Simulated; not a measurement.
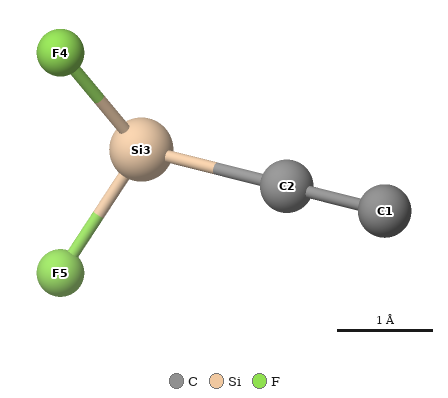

**Figure 1.** The structure as given in the input (ball-and-stick view, seen at a tilt; atoms are numbered from 1 in the order of the input).

## C2F2Si: geometry relaxation

C2F2Si, computed with wB97X-V/def2-SVP, RKS.

Figures and captions count atoms from 1; the log counts them from 0 in places.

## The input
```yaml
crystal:
  periodic: [false, false, false]
  atoms:
    - {symbol: C, position_ang: [-0.330200, -2.361200, 0.703200]}
    - {symbol: C, position_ang: [-0.165800, -1.214800, 0.356500]}
    - {symbol: Si, position_ang: [0.078600, 0.488400, -0.158600]}
    - {symbol: F, position_ang: [1.491100, 0.664500, -0.816000]}
    - {symbol: F, position_ang: [-0.019800, 1.452900, 1.073600]}
basis:
  gaussian:
    orbitals: def2-SVP
hamiltonian:
  xc: {name: wB97X-V}
relax: {}
```

Launch command:
```bash
dft run molecule.yaml --threads 1 --pin off --max-ram 3480MiB --events-out events.jsonl --progress --plain --runs-dir runs
```

## What the program printed
```
The last accepted step is kept in runs//last_step.txt (removed where the run ends without a failure and the disk answers)
Functional definition: wB97X-V
  name "wB97X-V"
  parameter omega = 0.3/bohr
  parameter cx = 0.167
  parameter cx1 = 0.603
  parameter cx2 = 1.194
  parameter css0 = 0.556
  parameter css1 = -0.257
  parameter cos0 = 1.219
  parameter cos1 = -1.850
  parameter b = 6.0
  parameter c = 0.01
  exchange = spin_sum(e_x_unif_sr(omega)*poly(b97_u_x, 1 - cx, cx1, cx2)) + cx*exact_x_sr(omega) + exact_x_lr(omega)
  correlation = spin_sum(e_c_pw_same_spin*poly(b97_u_same, css0, css1))
      + integral(e_c_pw_opposite_spin*poly(b97_u_opposite, cos0, cos1)) + vv10(b, c)
773 factors; integrals over basis functions are off by at most 3.2e-4 eV
239 factors; integrals over basis functions are off by at most 4.1e-7 eV
mean field evaluation 1: about -15362.2236 eV, gradient 5.1e1 eV
mean field evaluation 2: about -15334.7455 eV, gradient 9.8e1 eV
mean field evaluation 4: about -15369.1048 eV, gradient 6.7e0 eV
mean field evaluation 8: about -15369.4414 eV, gradient 4.2e-1 eV
mean field evaluation 16: about -15369.4620 eV, gradient 2.9e-3 eV
mean field -15369.46197564 eV, -564.8173098094 hartree, gradient 6.0e-5 eV, S^2 0.000000; 0 other end points of the search recorded, 0 dependent functions left out
the calculation of the forces begins
reference -15369.46197433 eV, -564.8173097610 hartree; 22, 22 occupied and 52, 52 virtual orbitals, 773 factors
relax step   1: F+E_penalty+E_count = -15369.46197564 eV  Δ(F+E_penalty+E_count) = +0.000e0 eV  max|allowed force component| = 7.909e0 eV/Å  Δτ_max = 0.0000 Å  (37 SCF iters, accepted)
these checks for a lower state are left out or cut short: starts, cluster_reference, orbital_swaps, neighbouring_geometries, increment
773 factors; integrals over basis functions are off by at most 3.4e-4 eV
239 factors; integrals over basis functions are off by at most 4.2e-7 eV
mean field -15370.61497592 eV, -564.8596817881 hartree, gradient 1.3e-5 eV, S^2 0.000000; 0 other end points of the search recorded, 0 dependent functions left out
the calculation of the forces begins
reference -15370.61497464 eV, -564.8596817410 hartree; 22, 22 occupied and 52, 52 virtual orbitals, 773 factors
relax step   2: F+E_penalty+E_count = -15370.61497592 eV  Δ(F+E_penalty+E_count) = -1.153e0 eV  max|allowed force component| = 2.319e0 eV/Å  Δτ_max = 0.1970 Å  (44 SCF iters, accepted)
these checks for a lower state are left out or cut short: starts, cluster_reference, orbital_swaps, neighbouring_geometries, increment
773 factors; integrals over basis functions are off by at most 3.4e-4 eV
239 factors; integrals over basis functions are off by at most 4.0e-7 eV
mean field evaluation 32: about -15370.9730 eV, gradient 6.9e-1 eV
mean field -15370.98662544 eV, -564.8733396559 hartree, gradient 1.3e-5 eV, S^2 0.000000; 0 other end points of the search recorded, 0 dependent functions left out
the calculation of the forces begins
reference -15370.98662419 eV, -564.8733396100 hartree; 22, 22 occupied and 52, 52 virtual orbitals, 773 factors
relax step   3: F+E_penalty+E_count = -15370.98662544 eV  Δ(F+E_penalty+E_count) = -3.716e-1 eV  max|allowed force component| = 2.713e0 eV/Å  Δτ_max = 0.1948 Å  (40 SCF iters, accepted)
these checks for a lower state are left out or cut short: starts, cluster_reference, orbital_swaps, neighbouring_geometries, increment
773 factors; integrals over basis functions are off by at most 3.2e-4 eV
239 factors; integrals over basis functions are off by at most 4.0e-7 eV
mean field -15371.08519829 eV, -564.8769621413 hartree, gradient 2.1e-5 eV, S^2 0.000000; 0 other end points of the search recorded, 0 dependent functions left out
the calculation of the forces begins
reference -15371.08519702 eV, -564.8769620948 hartree; 22, 22 occupied and 52, 52 virtual orbitals, 773 factors
relax step   4: F+E_penalty+E_count = -15371.08519829 eV  Δ(F+E_penalty+E_count) = -9.857e-2 eV  max|allowed force component| = 2.727e-1 eV/Å  Δτ_max = 0.0819 Å  (36 SCF iters, accepted)
these checks for a lower state are left out or cut short: starts, cluster_reference, orbital_swaps, neighbouring_geometries, increment
773 factors; integrals over basis functions are off by at most 3.3e-4 eV
239 factors; integrals over basis functions are off by at most 4.0e-7 eV
mean field -15371.09403596 eV, -564.8772869197 hartree, gradient 1.3e-5 eV, S^2 0.000000; 0 other end points of the search recorded, 0 dependent functions left out
the calculation of the forces begins
reference -15371.09403470 eV, -564.8772868733 hartree; 22, 22 occupied and 52, 52 virtual orbitals, 773 factors
relax step   5: F+E_penalty+E_count = -15371.09403596 eV  Δ(F+E_penalty+E_count) = -8.838e-3 eV  max|allowed force component| = 3.782e-1 eV/Å  Δτ_max = 0.0300 Å  (35 SCF iters, accepted)
these checks for a lower state are left out or cut short: starts, cluster_reference, orbital_swaps, neighbouring_geometries, increment
773 factors; integrals over basis functions are off by at most 3.3e-4 eV
239 factors; integrals over basis functions are off by at most 4.1e-7 eV
mean field -15371.09758874 eV, -564.8774174820 hartree, gradient 1.7e-5 eV, S^2 0.000000; 0 other end points of the search recorded, 0 dependent functions left out
the calculation of the forces begins
reference -15371.09758748 eV, -564.8774174357 hartree; 22, 22 occupied and 52, 52 virtual orbitals, 773 factors
relax step   6: F+E_penalty+E_count = -15371.09758874 eV  Δ(F+E_penalty+E_count) = -3.553e-3 eV  max|allowed force component| = 2.823e-2 eV/Å  Δτ_max = 0.0232 Å  (35 SCF iters, accepted)
these checks for a lower state are left out or cut short: starts, cluster_reference, orbital_swaps, neighbouring_geometries, increment
773 factors; integrals over basis functions are off by at most 3.3e-4 eV
239 factors; integrals over basis functions are off by at most 4.1e-7 eV
mean field evaluation 64: about -15371.0976 eV, gradient 2.5e-5 eV
mean field -15371.09759712 eV, -564.8774177899 hartree, gradient 2.5e-5 eV, S^2 0.000000; 0 other end points of the search recorded, 0 dependent functions left out
the calculation of the forces begins
reference -15371.09759586 eV, -564.8774177437 hartree; 22, 22 occupied and 52, 52 virtual orbitals, 773 factors
relax step   7: F+E_penalty+E_count = -15371.09759712 eV  Δ(F+E_penalty+E_count) = -8.380e-6 eV  max|allowed force component| = 6.966e-4 eV/Å  Δτ_max = 0.0024 Å  (27 SCF iters, accepted)
```

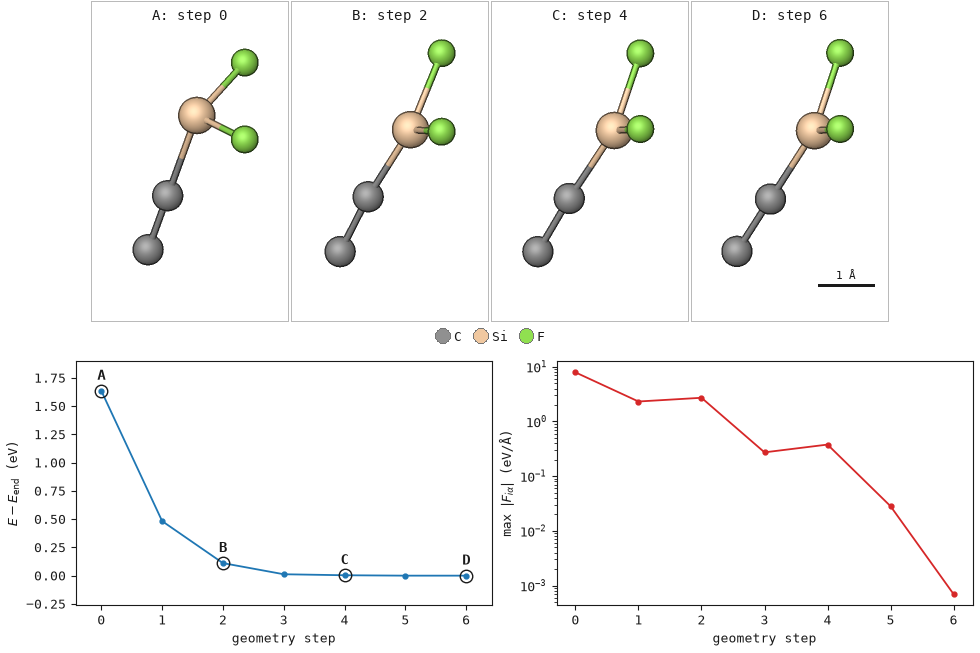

**Figure 2.** Frames of the relaxation (ball-and-stick view, seen at an oblique angle) above the curves, on which the letters mark them (the first geometry is step 0 here and step 1 in the log).

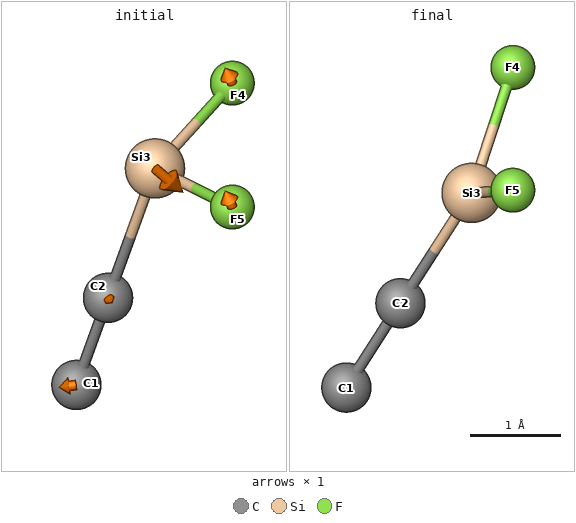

**Figure 3.** Before (left) and after (right) the relaxation, at one scale (ball-and-stick view, seen at an oblique angle). The orange arrows give the displacements, at true length. The energy falls by 1.636 eV in 6 geometry steps. The largest force component goes from 7.9 to 0.0007 eV/Å. The largest move after the best rigid fit is that of Si3, 0.46 Å. By element the largest moves are Si 0.46 Å, F 0.23 Å, C 0.20 Å. Among the contacts that change: C2–Si3 1.796 → 1.665 Å, C1–C2 1.209 → 1.271 Å, Si3–F4 1.568 → 1.589 Å. Among the angles that change: C2–Si3–F4 110.4° → 127.5°, F4–Si3–F5 108.5° → 105.0°. (Atoms are counted from 1 in the order of the input.)

```
773 factors; integrals over basis functions are off by at most 3.3e-4 eV
239 factors; integrals over basis functions are off by at most 4.1e-7 eV
mean field -15371.09759712 eV, -564.8774177899 hartree, gradient 2.5e-5 eV, S^2 0.000000; 1 other end points of the search recorded, 0 dependent functions left out
the calculation of the forces begins
reference -15371.09759586 eV, -564.8774177437 hartree; 22, 22 occupied and 52, 52 virtual orbitals, 773 factors
Total energy: -15371.09759586 eV, -564.8774177437 hartree
Atom 0 at    -0.491088    -2.460178     0.615915 Å, force    -0.000197     0.000137    -0.000213 eV/Å
Atom 1 at    -0.120796    -1.261103     0.411778 Å, force     0.000356     0.000462     0.000085 eV/Å
Atom 2 at     0.366504     0.308960     0.146415 Å, force     0.000189    -0.000697     0.000419 eV/Å
Atom 3 at     1.397787     0.830721    -0.943355 Å, force    -0.000096    -0.000004    -0.000245 eV/Å
Atom 4 at    -0.098507     1.611399     0.927947 Å, force    -0.000253     0.000102    -0.000045 eV/Å
Dipole moment:     0.265702     0.857785    -0.145398 e Å
```

## Trajectory as extended XYZ (Å, eV, eV/Å), 7 frames, from step=1 to step=7
```
5
Properties=species:S:1:pos:R:3:forces:R:3 step=1 energy=-15369.46198
C    -0.3302   -2.3612    0.7032   -0.8629  -5.8498   1.7499
C    -0.1658   -1.2148    0.3565    0.0923   7.9091  -3.2250
Si    0.0786    0.4884   -0.1586    0.7690  -4.8667   2.6438
F     1.4911    0.6645   -0.8160    0.5883   1.0969  -1.3195
F    -0.0198    1.4529    1.0736   -0.5867   1.7105   0.1507
5
Properties=species:S:1:pos:R:3:forces:R:3 step=2 energy=-15370.61498
C    -0.4077   -2.4651    0.6846   -0.0855  -0.1835   0.0082
C    -0.1703   -1.2581    0.3709   -0.0188   2.3193  -0.9825
Si    0.1951    0.3983   -0.0278    1.3202  -2.2618   1.9984
F     1.4932    0.7731   -0.9034   -1.0555   0.2963   0.0475
F    -0.0563    1.5816    1.0345   -0.1604  -0.1704  -1.0716
5
Properties=species:S:1:pos:R:3:forces:R:3 step=3 energy=-15370.98662
C    -0.4414   -2.4461    0.6497    0.0802   0.4391  -0.1190
C    -0.1572   -1.2317    0.3704   -0.7471  -2.0671   0.2650
Si    0.3070    0.3041    0.1009    1.4387   2.7126   0.0185
F     1.4445    0.7990   -0.9464   -1.0695  -0.1857   0.7727
F    -0.0991    1.6044    0.9841    0.2977  -0.8990  -0.9371
5
Properties=species:S:1:pos:R:3:forces:R:3 step=4 energy=-15371.08520
C    -0.4733   -2.4724    0.6352   -0.0257  -0.0627   0.0056
C    -0.1537   -1.2675    0.3882    0.0373   0.0544   0.0071
Si    0.3592    0.2967    0.1457    0.0084   0.1086  -0.0385
F     1.3917    0.8552   -0.9191    0.1977  -0.1585  -0.2469
F    -0.0699    1.6178    0.9088   -0.2177   0.0582   0.2727
5
Properties=species:S:1:pos:R:3:forces:R:3 step=5 energy=-15371.09404
C    -0.4766   -2.4599    0.6274    0.0004   0.0242  -0.0097
C    -0.1393   -1.2561    0.3949   -0.0043  -0.0478   0.0165
Si    0.3635    0.3110    0.1431   -0.1227  -0.3782   0.0597
F     1.3968    0.8293   -0.9334    0.2476   0.1048  -0.2638
F    -0.0905    1.6054    0.9267   -0.1210   0.2970   0.1972
5
Properties=species:S:1:pos:R:3:forces:R:3 step=6 energy=-15371.09759
C    -0.4899   -2.4605    0.6170   -0.0054  -0.0151   0.0020
C    -0.1227   -1.2611    0.4103    0.0100   0.0282  -0.0038
Si    0.3662    0.3090    0.1462   -0.0045  -0.0131   0.0019
F     1.3981    0.8309   -0.9429    0.0020  -0.0011  -0.0027
F    -0.0979    1.6115    0.9281   -0.0021   0.0011   0.0025
5
Properties=species:S:1:pos:R:3:forces:R:3 step=7 energy=-15371.09760
C    -0.4911   -2.4602    0.6159   -0.0002   0.0001  -0.0002
C    -0.1208   -1.2611    0.4118    0.0004   0.0005   0.0001
Si    0.3665    0.3090    0.1464    0.0002  -0.0007   0.0004
F     1.3978    0.8307   -0.9434   -0.0001   0.0000  -0.0002
F    -0.0985    1.6114    0.9279   -0.0003   0.0001   0.0000
```

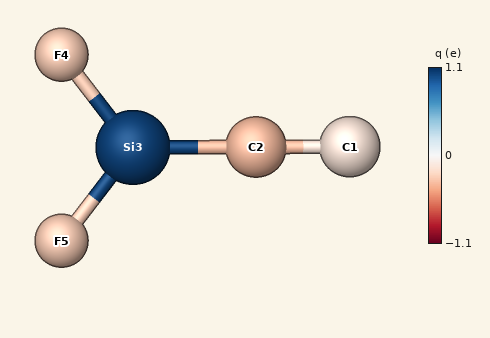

**Figure 4.** Mulliken charges, as the colour of each atom (ball-and-stick view, seen on its broad side; atoms are numbered from 1 in the order of the input). By element: C −0.34 to −0.14, Si +1.02 and F −0.27 e.

## Key numbers

| quantity | value |
| --- | --- |
| outcome | converged |
| total energy | −564.877418 hartree |
| basis functions | 74 |
| largest force | 0.001 eV/Å |
| SCF solution under orbital rotations | stable |
| dipole moment | 4.37 D |
| hardware | 1 thread of Arm Neoverse V1, 24 GiB of memory available, shared host |
| wall time | 56 s |
| peak memory | 0.18 GiB |
